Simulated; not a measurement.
AlH2OS (doublet)

The calculation's input:

```
crystal:
  periodic: [false, false, false]
  atoms:
    - { symbol: O, position_ang: [-0.65842, -0.95029, 1.2973] }
    - { symbol: Al, position_ang: [-0.73758, -0.34175, -0.17758] }
    - { symbol: S, position_ang: [1.48686, 0.17201, -0.31071] }
    - { symbol: H, position_ang: [-1.46067, 0.03037, -1.45398] }
    - { symbol: H, position_ang: [1.36982, 1.08966, 0.64496] }
magnetization:
  spin_polarized: true
  initial_magnetization: 1
basis:
  gaussian: { orbitals: cc-pVDZ }
hamiltonian:
  xc: b3lyp
  dispersion: d4
relax:
  f_tol: 0.02
  max_steps: 50
output:
  orbitals: {}
```

Run with:

```sh
dft run input.yaml --threads 1 --pin off --max-ram 2048MiB --backend cpu --events-out ev --progress --plain --runs-dir out
```

The fields are those of the run's last geometry, not of the input's.

These are results of UKS B3LYP-D4/cc-pVDZ, not measurements.

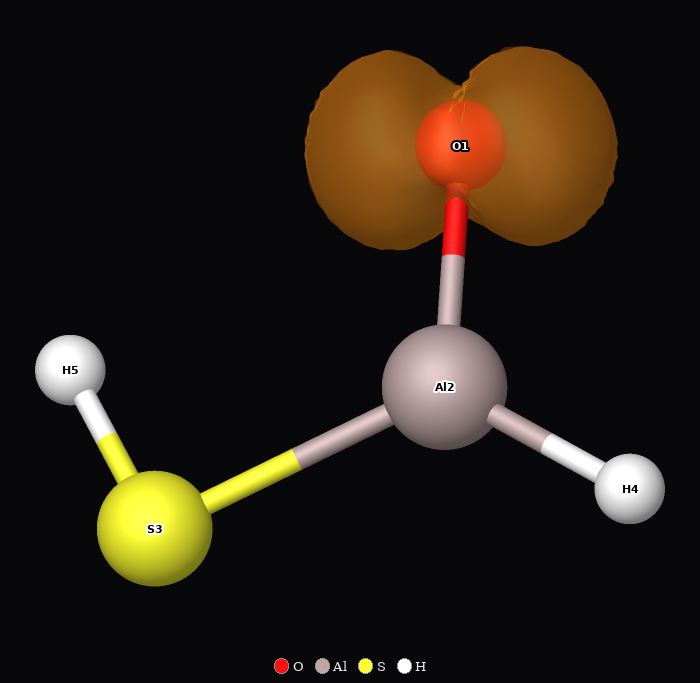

Figure 1. Isosurface of the spin density at +0.08 e/Å³ (orange), seen at a tilt.

> Describe the spin distribution.

The unpaired spin (1 electron) lies mostly on O1 (about 0.9), in electrons by Hirshfeld's partition.

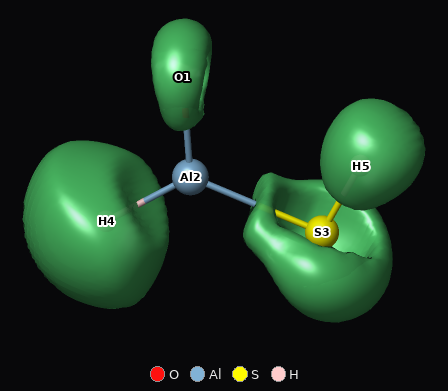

Figure 2. Isosurface of the ELF at 0.85 (green), seen at an oblique angle. Only the valence region is drawn (cores and ρ < 0.01 e/Å³ removed).

> Describe the localisation domains.

The ELF exceeds this value in two regions around hydrogen nuclei, one region on S in which the atom's valence shell and bonds are merged and one region wrapped around O (its valence shell).


Al–O (1.77 Å): the ELF peaks at about 0.90 in the valence shell of O, 0.6 Å from its nucleus, and is about 0.35 at the midpoint. Al–S (2.20 Å): the ELF peaks at about 0.90 in the valence shell of S, 1.0 Å from its nucleus, and is about 0.90 at the midpoint.

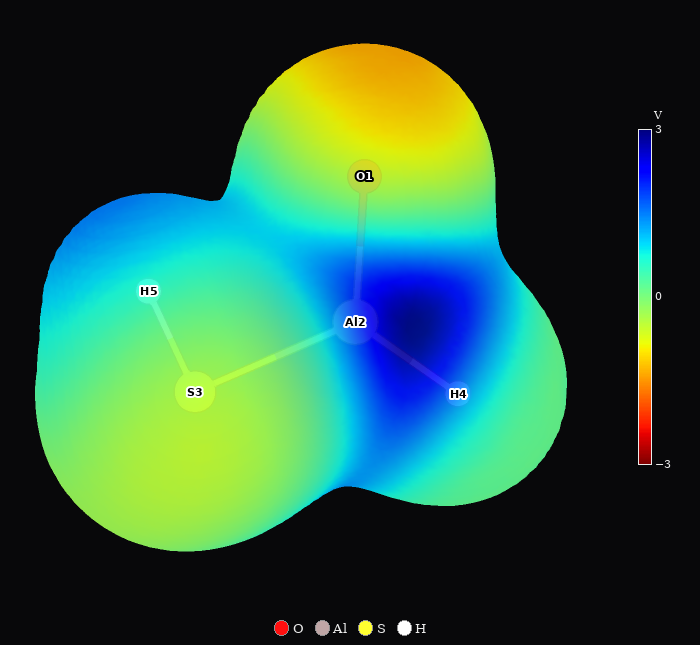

Figure 3. The electrostatic potential painted on the density surface at 0.002 e/bohr³, seen at a tilt; red is negative and blue positive.

> Where is the surface potential most negative and most positive?

The most negative region (about −1.4 V) lies over O1, the most positive (about +2.9 V) over Al2. O1 is a likely acceptor of a hydrogen bond.

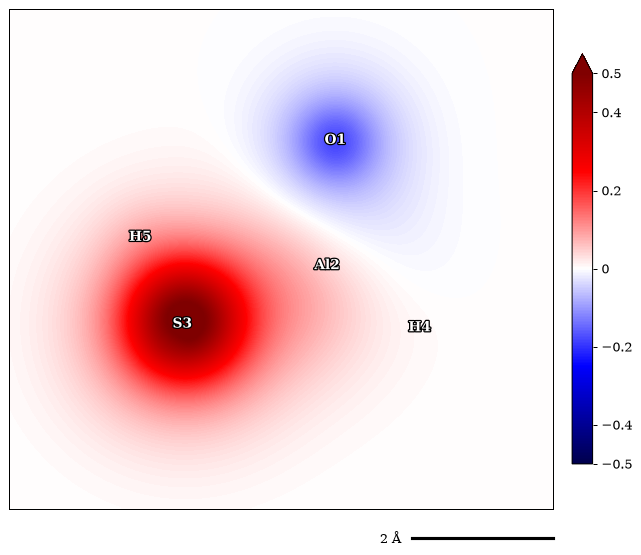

Figure 4. The HOMO (β) on a plane 0.8 Å above the molecular plane (values in Å⁻³ᐟ²; the overall sign is arbitrary).

> Where does this orbital lie, and at what energy?

It lies mainly on S3 (about 80 %) and O1 (about 10 %); it changes sign across the molecular plane (π type); π-antibonding (a node) across O1–Al2. Its energy is −7.57 eV.

Timing: the B3LYP-D4/cc-pVDZ relaxation behind this (5 atoms in its input) took 44 s of wall time on one thread of Arm Neoverse V1, with a peak memory of 0.16 GiB. The host was shared, and the program was a development build.
